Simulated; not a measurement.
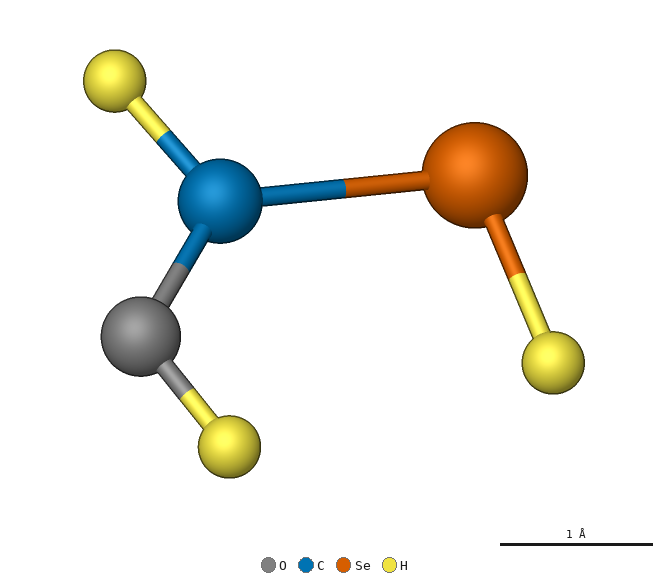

Ball-and-stick drawing of a structure.

Charge +1, singlet. The computed structure is the end point of a PBE0-D4/def2-TZVP optimisation. No frequency run is at hand to confirm it as a minimum.

Description:

The species is CH₃OSe⁺. Its SMILES string is `O[CH+][SeH]`. It has no ring. This geometry has Cs symmetry. All atoms lie on one plane. Coordination: 1 O bent; 1 C trigonal planar; 1 Se bent.

Cost: the PBE0-D4/def2-TZVP relaxation behind this (6 atoms in its input) needed 30 s (wall time) on 2 threads of Intel Xeon Platinum 8259CL. The host was shared with other jobs. The program was a development build.
